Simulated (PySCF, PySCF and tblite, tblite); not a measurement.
# C₅H₁₃O₂+: a path driven as rotation about a bond, and NMR exchange

Aim: the barrier and rate of rotation about a bond in C₅H₁₃O₂+ (`COCCC[OH+]C`), and what it does to NMR lines.

Programs: PySCF 2.14.0 with density-fitted response routines of our own, and tblite 0.8.0. All values are computed, except where a source is named. Atoms count from 0 throughout.

## 1. The starting structure

20 atoms, charge 1, multiplicity 1; geometry from: force field or distance geometry start.

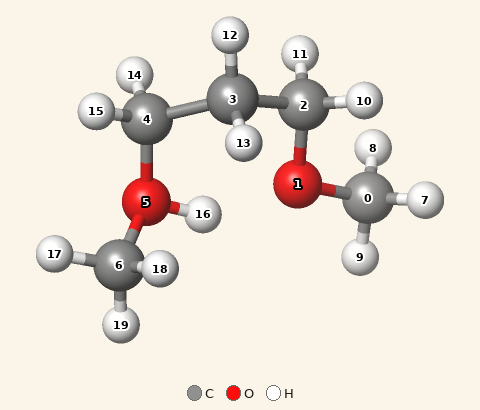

The starting geometry (carbon grey, oxygen red, hydrogen white), atoms numbered.

## 2. GFN2-xTB relaxation, start minimum

The job: settings as JSON, then the geometry in Å.

```
{"job": {"xc": "GFN2-xTB", "basis": "xTB", "kind": "relax"}, "charge": 1, "multiplicity": 1}
C     -2.134300     0.070100    -1.587300
O     -0.977000     0.032700    -0.765900
C     -0.866600     1.228500     0.035200
C      0.467500     1.203700     0.751000
C      0.710500    -0.133300     1.491600
O      0.680700    -1.233800     0.580200
C      1.930300    -1.583600     0.016400
H     -2.069500     0.912200    -2.286300
H     -3.036500     0.159800    -0.967900
H     -2.197300    -0.863000    -2.146300
H     -0.932600     2.114100    -0.615000
H     -1.704800     1.250000     0.753800
H      0.514200     2.027200     1.483200
H      1.272400     1.349700     0.022200
H     -0.080800    -0.290300     2.228000
H      1.661700    -0.102400     2.036800
H      0.000700    -1.056000    -0.132400
H      2.627800    -1.889300     0.806600
H      2.343200    -0.750700    -0.548200
H      1.785100    -2.435100    -0.645200
```

On the command line:

```
> OMP_NUM_THREADS=1 python ens_run.py task.json out
```

One launch serves the whole session.

The program printed:

```text
step      E/eV     max force
  0    -680.47583    1.454
  1    -680.54685    0.640
  2    -680.56720    0.412
  3    -680.57489    0.368
  4    -680.58443    0.262
  5    -680.58994    0.230
  6    -680.59350    0.103
  7    -680.59550    0.112
  8    -680.59767    0.121
  9    -680.60034    0.151
 10    -680.60356    0.153
 11    -680.60691    0.159
 12    -680.61041    0.152
 13    -680.61458    0.138
 14    -680.61957    0.196
 15    -680.62452    0.189
 16    -680.62861    0.155
 17    -680.63159    0.131
 18    -680.63407    0.139
 19    -680.63637    0.106
 20    -680.63818    0.110
 21    -680.63981    0.099
 22    -680.64171    0.116
 23    -680.64382    0.126
 24    -680.64560    0.092
 25    -680.64679    0.084
 26    -680.64763    0.064
 27    -680.64839    0.070
 28    -680.64912    0.056
 29    -680.64983    0.065
 30    -680.65067    0.068
 31    -680.65177    0.088
 32    -680.65312    0.104
 33    -680.65452    0.090
 34    -680.65586    0.094
 35    -680.65719    0.084
 36    -680.65856    0.079
 37    -680.65987    0.079
 38    -680.66090    0.059
 39    -680.66157    0.048
 40    -680.66195    0.040
 41    -680.66217    0.029
 42    -680.66231    0.031
 43    -680.66244    0.032
 44    -680.66257    0.032
 45    -680.66274    0.034
 46    -680.66288    0.035
 47    -680.66306    0.030
 48    -680.66323    0.033
 49    -680.66342    0.033
 50    -680.66364    0.038
 51    -680.66388    0.036
 52    -680.66412    0.042
 53    -680.66435    0.037
 54    -680.66456    0.037
 55    -680.66480    0.044
 56    -680.66505    0.040
 57    -680.66530    0.035
 58    -680.66553    0.034
 59    -680.66575    0.043
 60    -680.66602    0.044
 61    -680.66629    0.042
 62    -680.66646    0.037
 63    -680.66663    0.029
 64    -680.66673    0.026
 65    -680.66686    0.017
 66    -680.66692    0.019
 67    -680.66700    0.020
 68    -680.66706    0.018
 69    -680.66711    0.016
 70    -680.66715    0.013
 71    -680.66719    0.013
 72    -680.66722    0.013
 73    -680.66726    0.015
 74    -680.66730    0.014
 75    -680.66733    0.014
 76    -680.66735    0.011
 77    -680.66737    0.009
 78    -680.66737    0.008
 79    -680.66738    0.007
 80    -680.66739    0.006
 81    -680.66739    0.006
 82    -680.66740    0.006
 83    -680.66740    0.006
 84    -680.66741    0.005
 85    -680.66742    0.005
 86    -680.66742    0.006
 87    -680.66743    0.007
 88    -680.66744    0.007
 89    -680.66745    0.007
 90    -680.66746    0.007
 91    -680.66747    0.007
 92    -680.66748    0.007
 93    -680.66749    0.010
 94    -680.66750    0.009
 95    -680.66751    0.009
 96    -680.66752    0.007
 97    -680.66753    0.007
 98    -680.66754    0.006
 99    -680.66754    0.005
100    -680.66755    0.004
101    -680.66755    0.004
102    -680.66755    0.004
103    -680.66755    0.004
104    -680.66755    0.003
```

It took 0.62 s on 1 thread of Intel Xeon at 2.80GHz, shared host.

Relaxing gained 0.192 eV and moved the atoms by 0.23 Å on average (rms).

## 3. Relaxed scan, rotation

The job: settings as JSON, then the geometry in Å.

```
{"job": {"xc": "GFN2-xTB", "basis": "xTB", "coordinate": [["t", [2, 3, 4, 5], 0.1111111111111111], ["t", [2, 3, 4, 14], 0.1111111111111111], ["t", [2, 3, 4, 15], 0.1111111111111111], ["t", [12, 3, 4, 5], 0.1111111111111111], ["t", [12, 3, 4, 14], 0.1111111111111111], ["t", [12, 3, 4, 15], 0.1111111111111111], ["t", [13, 3, 4, 5], 0.1111111111111111], ["t", [13, 3, 4, 14], 0.1111111111111111], ["t", [13, 3, 4, 15], 0.1111111111111111]], "kind": "drive"}, "charge": 1, "multiplicity": 1}
C     -2.020127    -0.043260    -1.566488
O     -0.769249     0.212911    -0.936918
C     -0.794142     1.287463     0.014959
C      0.529554     1.251660     0.776276
C      0.676396    -0.071737     1.517364
O      0.557961    -1.198204     0.600684
C      1.788081    -1.611035    -0.023041
H     -2.353023     0.841036    -2.110943
H     -2.778641    -0.325535    -0.832448
H     -1.855818    -0.858504    -2.267083
H     -0.919329     2.237364    -0.513299
H     -1.641395     1.154062     0.699191
H      0.558405     2.070508     1.493057
H      1.353202     1.392777     0.074567
H     -0.133878    -0.204151     2.239922
H      1.629979    -0.142193     2.042768
H     -0.103974    -0.778154    -0.168532
H      2.473378    -1.957874     0.749519
H      2.248090    -0.804963    -0.594152
H      1.549382    -2.441495    -0.684981
```

The program printed:

```text
point  coordinate     E/eV
  0     43.400     -680.62398
  1     28.300     -680.54024
  2     13.000     -680.48312
  3     -2.200     -680.45187
  4    -17.400     -680.44494
  5    -32.400     -680.44871
  6    -47.500     -680.46371
  7    -62.700     -680.57013
```

Run time: 3.5 s. Hardware: 1 thread of Intel Xeon at 2.80GHz, shared host.

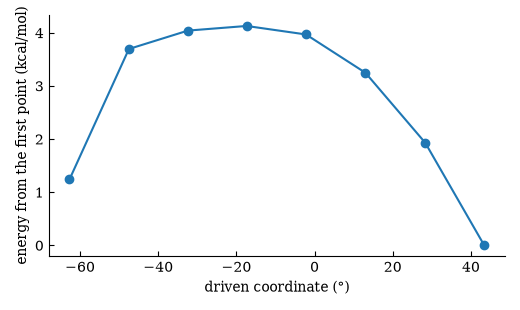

Energy along the scan.

## 4. Nudged elastic band, leg 1

The job, as its differences from that of step 3:

```diff
@@ -1,2 +1,2 @@
-{"job": {"xc": "GFN2-xTB", "basis": "xTB", "coordinate": [["t", [2, 3, 4, 5], 0.1111111111111111], ["t", [2, 3, 4, 14], 0.1111111111111111], ["t", [2, 3, 4, 15], 0.1111111111111111], ["t", [12, 3, 4, 5], 0.1111111111111111], ["t", [12, 3, 4, 14], 0.1111111111111111], ["t", [12, 3, 4, 15], 0.1111111111111111], ["t", [13, 3, 4, 5], 0.1111111111111111], ["t", [13, 3, 4, 14], 0.1111111111111111], ["t", [13, 3, 4, 15], 0.1111111111111111]], "kind": "drive"}, "charge": 1, "multiplicity": 1}
+{"job": {"xc": "GFN2-xTB", "basis": "xTB", "kind": "neb"}, "charge": 1, "multiplicity": 1}
 C     -2.020127    -0.043260    -1.566488
```

The program printed:

```text
image   E - E0 / eV
  0       0.0000
  1       0.0979
  2       0.2128
  3       0.2161
  4       0.1367
  5       0.0657
  6      -0.0000
```

It took 1.8 s on 1 thread of Intel Xeon at 2.80GHz, shared host; peak memory 0.2 GiB.

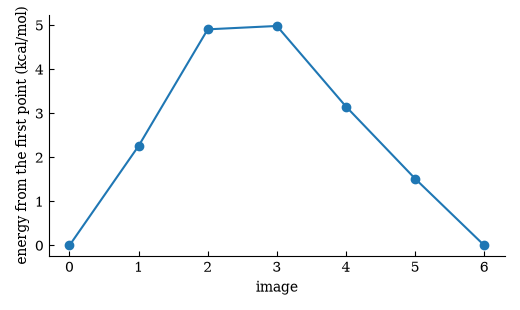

Energy along the band.

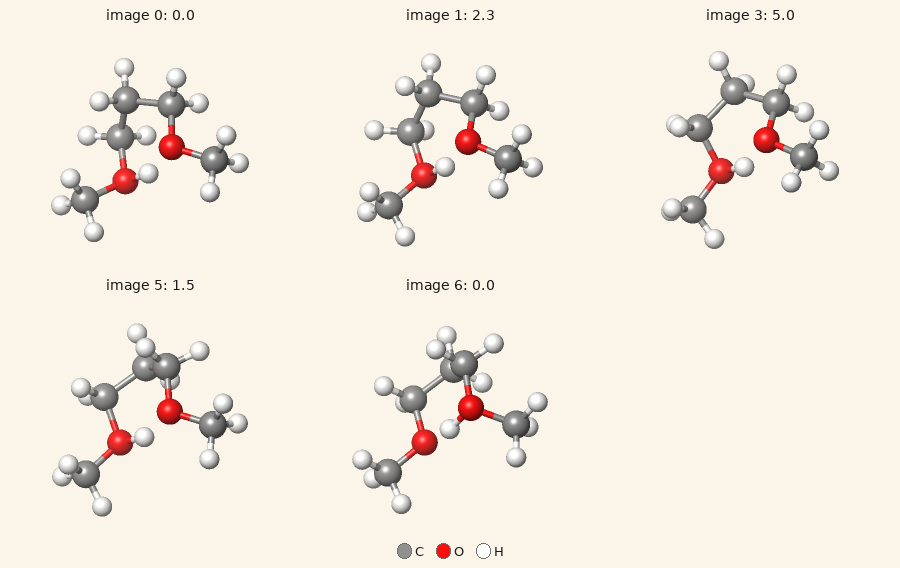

Images along the band, with energies in kcal/mol.

## 5. Saddle search, leg 1

The job: settings as JSON, then the geometry in Å.

```
{"job": {"xc": "GFN2-xTB", "basis": "xTB", "kind": "saddle"}, "charge": 1, "multiplicity": 1}
C     -1.706382     0.071417    -1.855300
O     -0.645323     0.372425    -0.957489
C     -1.012484     1.240779     0.125635
C      0.168111     1.371955     1.110763
C      1.233861     0.290425     0.919763
O      0.565681    -0.974465     0.661843
C      1.433775    -2.070045     0.333585
H     -2.120420     0.992071    -2.266990
H     -2.499447    -0.493893    -1.358637
H     -1.271232    -0.519249    -2.658501
H     -1.284046     2.218481    -0.281426
H     -1.893773     0.828239     0.631985
H     -0.223234     1.337286     2.127231
H      0.657218     2.335696     0.979299
H      1.847439     0.182590     1.816341
H      1.880741     0.531872     0.070541
H     -0.052460    -0.645747    -0.184762
H      2.014334    -2.333446     1.217074
H      2.107787    -1.825640    -0.488950
H      0.799854    -2.910750     0.057994
```

The program printed:

```text
step      E/eV     max force
  0    -680.45149   0.0352
  1    -680.45305   0.0794
  2    -680.45395   0.0266
  3    -680.45373   0.0330
  4    -680.45201   0.0614
  5    -680.45144   0.0521
  6    -680.45090   0.0166
  7    -680.44970   0.0291
  8    -680.44865   0.0375
  9    -680.44584   0.1266
 10    -680.44787   0.0329
 11    -680.44719   0.0279
 12    -680.44614   0.0847
 13    -680.44691   0.0094
 14    -680.44656   0.0250
 15    -680.44651   0.0285
 16    -680.44654   0.0037
lowest wavenumbers (cm-1): -76.8 107.5 129.9 168.8 200.7 217.5
```

It took 6.3 s on 1 thread of Intel Xeon at 2.80GHz, shared host; peak memory 0.2 GiB.

Point group C1; 1 imaginary mode, 77i cm⁻¹, carried by C4, H15, H14, C3. It was not shown to link both ends.

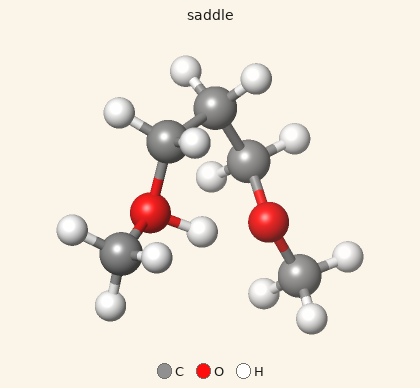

The saddle point.

## 6. Saddle search, leg 1

The job: settings as JSON, then the geometry in Å.

```
{"job": {"xc": "GFN2-xTB", "basis": "xTB", "kind": "saddle"}, "charge": 1, "multiplicity": 1}
C     -1.715558     0.092794    -1.866352
O     -0.625642     0.443498    -1.018629
C     -1.005610     1.195680     0.146225
C      0.232789     1.428857     1.021050
C      1.194959     0.227431     1.057698
O      0.520531    -0.970397     0.592901
C      1.408641    -2.055304     0.290337
H     -2.180906     0.992222    -2.268462
H     -2.464948    -0.490521    -1.326821
H     -1.300034    -0.492606    -2.682997
H     -1.432812     2.154334    -0.159994
H     -1.771697     0.636964     0.698338
H     -0.116113     1.667539     2.024464
H      0.786014     2.289736     0.648122
H      1.553666     0.034401     2.071533
H      2.058875     0.414967     0.412282
H     -0.008509    -0.556577    -0.309144
H      1.932143    -2.347511     1.200771
H      2.133798    -1.776562    -0.475864
H      0.800415    -2.888941    -0.055456
```

The program printed:

```text
step      E/eV     max force
  0    -680.44494   0.0286
  1    -680.44646   0.0245
  2    -680.44653   0.0108
  3    -680.44654   0.0062
  4    -680.44654   0.0000
lowest wavenumbers (cm-1): -79.6 107.5 129.3 168.6 200.3 217.0
```

Wall time 3.6 s (1 thread of Intel Xeon at 2.80GHz, shared host); peak memory 0.2 GiB.

Point group C1; 1 imaginary mode, 80i cm⁻¹, carried by C4, H15, H14, C3. It was not shown to link both ends.

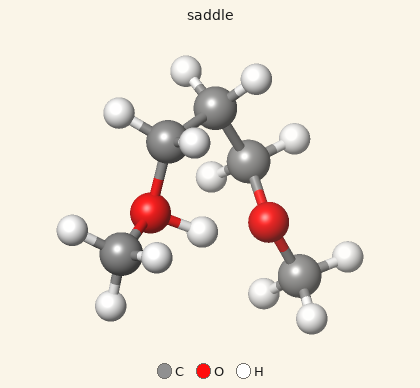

The saddle point.

(Continued in part 2 of 2.)
